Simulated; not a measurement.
## One crystal, many levels of theory: Ge4H (hydrogen-terminated (111) film, 8 layers)

Which level of theory is worth its cost for the gap of Ge4H (hydrogen-terminated (111) film, 8 layers)?

Program: an electronic-structure code. Level of theory: density functionals, hybrids and G0W0, plane waves, PAW. Results are calculated unless marked as measured.

## 1. The starting structure

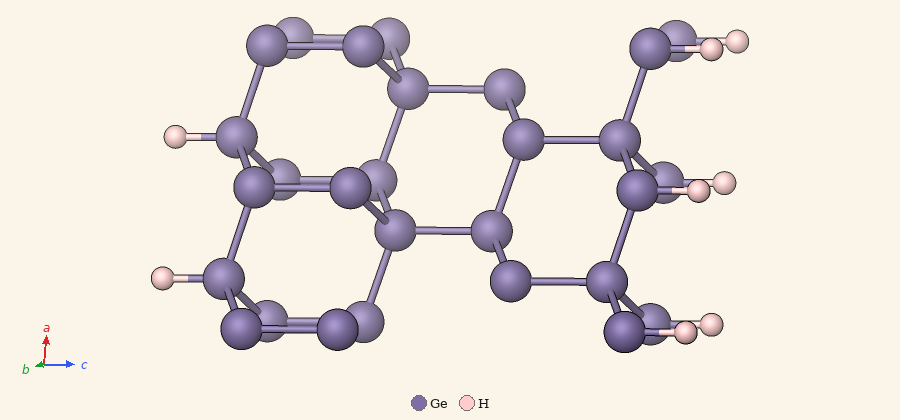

The starting structure, seen from the side, with the c axis across the page (germanium purple, hydrogen pink). 2×1×1 cells are drawn. Some periodic images of atoms are drawn too.

The cell holds 10 atoms: 8 Ge and 2 H. Its edges and angles: a = 4.001 Å, b = 4.001 Å, c = 50.500 Å, α = 90.0°, β = 90.0°, γ = 120.0°. It derives from Ge. Vacuum lies along c.

The structure was relaxed with PBEsol (ions only). The runs that relaxed it are not among those shown. The Coulomb interaction is cut off across the vacuum.

## 2. PBEsol on the 6×6×1 mesh

The cheap functional maps the bands first; the places of the edges decide which points the dearer methods must see.

This step: DFT, PBEsol, plane waves, PAW; PAW set soft_1.

input.yaml reads:

```yaml
crystal:
  lattice:
    - [4.000810168, 0.0, 0.0]
    - [-2.000405084, 3.4648032412, 0.0]
    - [0.0, 0.0, 50.5]
  atoms:
    - { symbol: Ge, position: [0.3333333333, 0.6666666667, 0.3956564849] }
    - { symbol: Ge, position: [0.0, 0.0, 0.4111404981] }
    - { symbol: Ge, position: [0.0, 0.0, 0.4595415556] }
    - { symbol: Ge, position: [0.6666666667, 0.3333333333, 0.4757361296] }
    - { symbol: Ge, position: [0.6666666667, 0.3333333333, 0.5242638704] }
    - { symbol: Ge, position: [0.3333333333, 0.6666666667, 0.5404584444] }
    - { symbol: Ge, position: [0.3333333333, 0.6666666667, 0.5888595019] }
    - { symbol: Ge, position: [0.0, 0.0, 0.6043435151] }
    - { symbol: H, position: [0.3333333333, 0.6666666667, 0.36490774] }
    - { symbol: H, position: [0.0, 0.0, 0.63509226] }
  periodic: [true, true, false]
kpoints:
  mp_grid: { grid: [6, 6, 1] }
  band_path:
    path:
      - [0, 0, 0]
      - [0.5, 0, 0]
      - [0.3333333333333, 0.3333333333333, 0]
      - [0, 0, 0]
    npoints: 10
hamiltonian:
  xc: pbesol
  pseudopotentials: { kind: paw, paw: { folder: soft_1 }, xc_functional: pbe }
scf:
  occupations: { method: fermi_dirac, width: 0.02 }
  n_extra_bands: 7
output:
  eigenvalues: true
  forces: true
  stress: true
  write_density: true
  write_potential: true
  elf: true
  volumetric_format: npy
```

Started as:

```sh
dft run input.yaml --threads 3 --pin off --max-ram 92160MiB --backend cuda --events-out ev --progress --plain --runs-dir out --devices 1 --max-vram 13GiB
```

Numbers of over 12 decimals in the logs are rounded to 6 here.

Output:

```text
scf.n_extra_bands = 7 over 57 filled bands (N_el = 114.0): the run solves 64 bands
GPUs: using 1 of 1 available (devices: 1).
Engine: dft, x86_64-unknown-linux-gnu
Pseudopotentials: kind: paw
Pseudopotential: Ge, paw, valence charge 14, recommended cutoff 420 eV (normal), soft_1/Ge.paw
Pseudopotential: H, paw, valence charge 1, recommended cutoff 420 eV (normal), soft_1/H.paw
Functional definition: PBEsol
  exchange = pbesol_x
  correlation = pbesol_c
device memory: the entry about to start is reckoned to put 6.6 GiB on a device that reports 48.9 GiB free (of which the cap on the GPU budget leaves the run 13.0 GiB)
GPU FFT provider: cuFFT
GPU libraries: cuBLAS 13.8.2, cuFFT 12.4.0, cuSOLVER 12.3.4
Crystal: 10 atoms, lattice volume = 700.032 Å³
Basis set: ecut = 420 eV, 13837 PW (Γ), exchange–correlation on 54×54×720 points (8 copies of the dense FFT grid, shifted against one another)
Bands: 64, of which v1, the nominal top of the filled ones, is band 57 counted from 1 (56 counted from 0)
Symmetry: 12 space group operations
Space group: P-3m1 (ITA 164), of the structure as read, at distance tolerance 8.9e-5 Å
k-points: 7 of 36
Non-local potential: Ge, projectors of the file, l = 0: 2, l = 1: 2, l = 2: 3, l = 3: 1
Non-local potential: H, projectors of the file, l = 0: 2, l = 1: 1
PAW form: soft (Blöchl's): semilocal exchange-correlation on the pseudo side does not see the compensation charge
PAW frozen core: Ge, regenerated for the run's functional, and the local potential with it (the file was generated under x = pbe(κ = 0.804, μ = 0.219515), c = pbe(β = 0.066725))
PAW one-centre angular grid: Ge, 590 points (default); XC on 64 Gauss nodes
PAW one-centre angular grid: H, 110 points (default); XC on 64 Gauss nodes
Initial density: superposition of atomic densities (neutral atoms: chi_scale 0, normalization atom)
Initial wavefunctions: pseudopotential atomic-orbital guess
GPU buffer pool allocated for 262440 grid points (all kernels)
GPU transforms: local potential and band sums: pruned to the plane-wave sphere, on 27×27×360
Functional: x = pbesol(κ = 0.804, μ = 0.123457), c = pbesol(β = 0.046)
iter 1 solved again at ethr=2.72e-3 eV; its pass at ethr=3.10e-3 eV (dr2=3.10e0 eV) is discarded
SCF iter   1: F=—  HF=-34059.384902 eV  |F-HF|=—  |Δ(HF+E_count)|=         —  Δρ=2.30e-2  dr2=3.08e0  ethr=2.72e-3  ⟨swp⟩=1.0  Hψ=2591  notcnv=0
preconditioner: auto → Resta (q_TF=auto, 2.016 Å⁻¹)  ε∞=1.5  [insulator: Δε(μ)=0.456 eV  Ē_g=21.272 eV  σ=0.020 eV  W_gap=1.00  n_scr=122 (ndim 8)  ℏωp=15.0 eV  f_vac=0.695  D(μ)=0.00/eV (n_scr^D=0)  ε∞_Penn≈1.5  vacuum switching on, ρ_ref=3.3e-2 e/Å³]
SCF iter   2: F=—  HF=-34058.792779 eV  |F-HF|=—  |Δ(HF+E_count)|=   5.92e-1  Δρ=1.08e-2  dr2=6.70e-1  ethr=2.70e-3  ⟨swp⟩=3.0  Hψ=604  notcnv=0
SCF iter   3: F=—  HF=-34058.735589 eV  |F-HF|=—  |Δ(HF+E_count)|=   5.72e-2  Δρ=2.67e-3  dr2=6.15e-1  ethr=5.87e-4  ⟨swp⟩=4.0  Hψ=835  notcnv=0  defer=9
SCF iter   4: F=—  HF=-34058.657812 eV  |F-HF|=—  |Δ(HF+E_count)|=   7.78e-2  Δρ=1.16e-3  dr2=1.72e-2  ethr=5.40e-4  ⟨swp⟩=4.0  Hψ=639  notcnv=0  defer=10
SCF iter   5: F=—  HF=-34058.656143 eV  |F-HF|=—  |Δ(HF+E_count)|=   1.67e-3  Δρ=4.86e-4  dr2=1.33e-3  ethr=1.51e-5  ⟨swp⟩=3.7  Hψ=724  notcnv=0  defer=10
SCF iter   6: F=—  HF=-34058.656328 eV  |F-HF|=—  |Δ(HF+E_count)|=   1.85e-4  Δρ=1.71e-4  dr2=1.41e-4  ethr=1.17e-6  ⟨swp⟩=3.1  Hψ=762  notcnv=0  defer=10
SCF iter   7: F=—  HF=-34058.656314 eV  |F-HF|=—  |Δ(HF+E_count)|=   1.44e-5  Δρ=3.27e-5  dr2=4.99e-6  ethr=1.24e-7  ⟨swp⟩=3.0  Hψ=812  notcnv=0  defer=10
SCF iter   8: F=—  HF=-34058.656528 eV  |F-HF|=—  |Δ(HF+E_count)|=   2.14e-4  Δρ=1.02e-5  dr2=6.38e-7  ethr=4.38e-9  ⟨swp⟩=3.4  Hψ=935  notcnv=0  defer=10
SCF iter   9: F=-34058.656528 eV  HF=-34058.656528 eV  |F-HF|=3.46e-8  |Δ(HF+E_count)|=   5.83e-7  Δρ=2.68e-6  dr2=5.36e-8  ethr=8.77e-11  ⟨swp⟩=22.9  Hψ=5012  notcnv=0
SCF 1 converged in 9 iterations: F = -34058.656528 eV  dr2 = 5.36e-8
[...]
device memory: the entry about to start is reckoned to put 4.8 GiB on a device that reports 44.3 GiB free (of which the cap on the GPU budget leaves the run 13.0 GiB)
NSCF: frozen V_eff on 31 k-points
WARN: The output density's exchange-correlation potential varies sharply where the density is thin. Do not read a vacuum level from v_tot or v_xc, or from such a field of the output density. On a cell that repeats whose density bears no net charge and no dipole along the vacuum's axis use v_es (v_loc + v_h of the components); under efield.dipole_correction with no amplitude use v_es + v_field, which holds any externa [...]
SCF converged after 9 iterations
Free energy (F): -34058.656528 eV
Harris-Foulkes:  -34058.656528 eV  (|F-HF|=3.46e-8)
Internal energy: -34058.656525 eV  (E = F + TS)
E sigma→0 (E₀):  -34058.656527 eV
Entropy (-TS):   -0.000003 eV (-0.000 meV/atom)
Fermi energy:    -4.133208 eV
--- Per-component energies (eV) ---
  E_band       = -2639.891848
  E_kinetic    = 768.657826
  E_local      = -721259.918461  (includes V_loc(G=0)·N_el)
  E_nonlocal   = 1759.768697
  E_hartree    = 359487.897234
  E_xc         = -584.711024
  E_vxc        = -542.140667  (∫ρ·V_xc dr)
  E_paw        = -15784.274253  (= ΣΔE_a)
  E_vpaw       = -2341.990283  (= ΣTr[D̂ρ^β])
  E_aug_tail   = -0.001641  (compensation charges beyond the density's cutoff)
  E_ewald      = 341546.581594
  E_core_change = 7.343502  (= ΣΔE_core)
  E_smearing   = -0.000003  (= −TS)
  E_closure    = -0.000000  (closes the sum)
  Σ components = -34058.656528   (vs F -34058.656528, Δ=0.00e0)
--- Forces (eV/Å), atoms counted from 1 ---
  atom   1  Ge     0.00000000    -0.00000000     0.00217886
  atom   2  Ge    -0.00000000     0.00000000     0.00480415
  atom   3  Ge    -0.00000000    -0.00000000    -0.00327993
  atom   4  Ge     0.00000000     0.00000000     0.00394549
  atom   5  Ge    -0.00000000    -0.00000000    -0.00394549
  atom   6  Ge    -0.00000000     0.00000000     0.00327993
  atom   7  Ge     0.00000000    -0.00000000    -0.00480415
  atom   8  Ge     0.00000000     0.00000000    -0.00217886
  atom   9  H      0.00000000     0.00000000    -0.00407572
  atom  10  H      0.00000000     0.00000000     0.00407572
  max |Σ_I F_I| component: 1.82e-17 eV/Å
--- 2D stress c σ (N/m, compression-positive) ---
        0.563178       0.000000       0.000000
       -0.000000       0.563178       0.000000
        0.000000       0.000000       0.000000
  P = ½ c Tr σ = 0.5632 N/m
--- Band table (eV; the first three rows and the last of 7) ---
  k-point 0: bands = [... 53 lower, -4.7500, -4.7500, -4.3240, -4.3240, -3.9562, -3.7535, -3.5703, -3.3854, ... 3 higher]
  k-point 1: bands = [... 53 lower, -5.7343, -5.2995, -5.2406, -4.7715, -2.7428, -2.5301, -2.4929, -2.3326, ... 3 higher]
  k-point 2: bands = [... 53 lower, -6.4839, -5.9637, -5.8941, -5.4733, -3.3176, -3.1820, -2.9072, -2.5514, ... 3 higher]
  k-point 6: bands = [... 53 lower, -7.7970, -6.7485, -6.7485, -6.7265, -2.2631, -2.1441, -2.1441, -0.7322, ... 3 higher]
  ° read free of the cell's end (the report's vacuum.weakly_bound_levels)
```

Elapsed: 10 s, on 1 × NVIDIA H100 80GB HBM3 (shared by 6 runs) with 3 threads of AMD EPYC 7R13 (Zen 3), shared host; peak memory 1.2 GiB.

Numbers from this step:

```
filled bands                    : 57
gap                             : 0.3678 eV
valence top at                  : Γ
conduction bottom at            : Γ
least direct gap                : 0.3678 eV
cell height                     : 50.5 Å
thickness between outer atoms   : 13.64 Å
ionisation potential (top face) : 4.324 eV
electron affinity (top face)    : 3.956 eV
```

The gap is direct, at Γ.

## 3. PBEsol+SOC on the 6×6×1 mesh

The many-body steps leave out spin-orbit coupling, so its effect is taken from a two-component run, with twice the bands.

This step: DFT, PBEsol with spin-orbit coupling, plane waves, PAW; PAW set soft_1.

Changes to input.yaml since step 2:

```diff
@@ -20,14 +20,13 @@
   band_path:
-    path:
-      - [0, 0, 0]
-      - [0.5, 0, 0]
-      - [0.3333333333333, 0.3333333333333, 0]
-      - [0, 0, 0]
-    npoints: 10
+    path: [[0.0, 0.0, 0.0], [0.5, 0.0, 0.0], [0.3333333333, 0.3333333333, 0.0]]
+    npoints: 1
 hamiltonian:
   xc: pbesol
-  pseudopotentials: { kind: paw, paw: { folder: soft_1 }, xc_functional: pbe }
+  pseudopotentials: { kind: paw_fr, paw: { folder: soft_1 }, xc_functional: pbe }
 scf:
   occupations: { method: fermi_dirac, width: 0.02 }
-  n_extra_bands: 7
+  n_extra_bands: 14
+magnetization:
+  noncollinear: true
+  spin_orbit: true
 output:
```

Output:

```text
[...]
GPUs: using 1 of 1 available (devices: 1).
[...]
non-collinear run that drives no moment, with spin-orbit: no starting moment large enough to seed its density (crystal.atoms[].spin), no starting occupations that ask for one, no magnetisation constraint and no magnetic field, so the semilocal B_xc is pinned to zero
[...]
GPU FFT provider: cuFFT
GPU libraries: cuBLAS 13.8.2, cuFFT 12.4.0, cuSOLVER 12.3.4
Crystal: 10 atoms, lattice volume = 700.032 Å³
Basis set: ecut = 420 eV, 13837 PW (Γ), exchange–correlation on 54×54×720 points (8 copies of the dense FFT grid, shifted against one another)
Bands: 128, of which v1, the nominal top of the filled ones, is band 114 counted from 1 (113 counted from 0)
Symmetry: 12 space group operations + 12 with time reversal
[...]
k-points: 7 of 36
[...]
atom   8  Ge     0.00000000     0.00000000    -0.00188564
  atom   9  H     -0.00000000     0.00000000    -0.00230888
  atom  10  H      0.00000000    -0.00000000     0.00230888
  max |Σ_I F_I| component: 6.94e-18 eV/Å
--- 2D stress c σ (N/m, compression-positive) ---
        0.538919       0.000000       0.000000
        0.000000       0.538919       0.000000
        0.000000       0.000000       0.000000
  P = ½ c Tr σ = 0.5389 N/m
--- Band table (eV; the first three rows and the last of 7) ---
  k-point 0: bands = [... 110 lower, -4.4114, -4.4114, -4.2260, -4.2260, -3.9544, -3.9544, -3.7517, -3.7517, ... 10 higher]
  k-point 1: bands = [... 110 lower, -5.2264, -5.2264, -4.7635, -4.7635, -2.7431, -2.7431, -2.5296, -2.5296, ... 10 higher]
  k-point 2: bands = [... 110 lower, -5.8945, -5.8945, -5.4613, -5.4613, -3.3160, -3.3160, -3.1806, -3.1806, ... 10 higher]
  k-point 6: bands = [... 110 lower, -6.7460, -6.7460, -6.7261, -6.7261, -2.2626, -2.2626, -2.1470, -2.1470, ... 10 higher]
  ° read free of the cell's end (the report's vacuum.weakly_bound_levels)
[key lines of the parts left out:]
SCF converged after 10 iterations
Magnetization: |M| = 0.0000 μB,  M = (+0.0000, +0.0000, +0.0000) μB
Free energy (F): -34059.409661 eV
Fermi energy:    -4.090210 eV
```

It took 14 s on 1 × NVIDIA H100 80GB HBM3 (shared by 6 runs) with 3 threads; peak memory 1.7 GiB.

This step gave:

| Quantity | Value |
| --- | --- |
| gap | 0.2716 eV |
| valence top at | Γ |
| conduction bottom at | Γ |
| least direct gap | 0.2716 eV |
| cell height | 50.5 Å |
| thickness between outer atoms | 13.64 Å |
| ionisation potential (top face) | 4.226 eV |
| electron affinity (top face) | 3.954 eV |

The gap stands −0.10 eV against PBEsol.

## 4. HSE06 on the 6×6×1 mesh

The screened hybrid is the usual rung above semilocal functionals: a quarter of exact exchange, cut off beyond a few ångström.

This step: DFT, HSE06, plane waves, PAW; PAW set soft_1.

Changes to input.yaml since step 3:

```diff
@@ -23,14 +23,9 @@
 hamiltonian:
-  xc: pbesol
-  pseudopotentials: { kind: paw_fr, paw: { folder: soft_1 }, xc_functional: pbe }
+  xc: hse06
+  pseudopotentials: { kind: paw, paw: { folder: soft_1 } }
 scf:
-  occupations: { method: fermi_dirac, width: 0.02 }
-  n_extra_bands: 14
-magnetization:
-  noncollinear: true
-  spin_orbit: true
+  occupations: { method: fixed }
+  n_extra_bands: 7
 output:
   eigenvalues: true
-  forces: true
-  stress: true
   write_density: true
```

Output:

```text
[...]
GPUs: using 1 of 1 available (devices: 1).
[...]
davidson cushion auto → on  (no smearing: the cushion is to keep the highest requested band from converging to the state above it; pin scf.eigensolver.cushion to override)
[...]
GPU FFT provider: cuFFT
GPU libraries: cuBLAS 13.8.2, cuFFT 12.4.0, cuSOLVER 12.3.4
Crystal: 10 atoms, lattice volume = 700.032 Å³
Basis set: ecut = 420 eV, 13837 PW (Γ)
[...]
k-point 0: bands = [... 53 lower, -5.1293, -5.1293, -4.6749, -4.6749, -3.6033, -3.3674, -3.1012, -2.9932, ... 3 higher]
  k-point 1: bands = [... 53 lower, -6.1949, -5.7233, -5.6553, -5.1513, -2.3285, -2.1920, -2.1695, -1.9352, ... 3 higher]
  k-point 2: bands = [... 53 lower, -7.0182, -6.4470, -6.3594, -5.9160, -3.0351, -2.8262, -2.6078, -2.1938, ... 3 higher]
  k-point 6: bands = [... 53 lower, -8.5434, -7.2971, -7.2971, -7.2669, -1.9004, -1.7812, -1.7812, -0.2704, ... 3 higher]
  the weakly bound empty levels are not read free of the cell's end (exact_exchange)
[key lines of the parts left out:]
Free energy (F): -34398.238563 eV
Fermi energy:    -4.674902 eV
```

Wall time 56 s (1 × NVIDIA H100 80GB HBM3 (shared by 6 runs) with 3 threads); peak memory 2.2 GiB.

Numbers from this step:

* gap: 1.072 eV
* valence top at: Γ
* conduction bottom at: Γ
* least direct gap: 1.072 eV
* ionisation potential (top face): 4.675 eV
* electron affinity (top face): 3.603 eV

The gap stands +0.70 eV against PBEsol.

(Part 1 of 2 ends here.)

[Paths, hosts, dates, memory and timing lines, banners, echoed tables and standing remarks are left out of the program output.]

[Logs are printed without paths, hosts, clocks, repeated set-up lines and the standing remarks that a program may print on its own settings, such as how far it seeks lower states.]

[Runs of the session that timed out or met a known fault of the program may be left out.]

[Cells called generated may have been cut or substituted from an entry of the Crystallography Open Database or the Materials Project.]

[Hosts, paths, dates, database ids (printed as entryN), source tags and the programs' standing remarks are cut or masked in the printed files.]
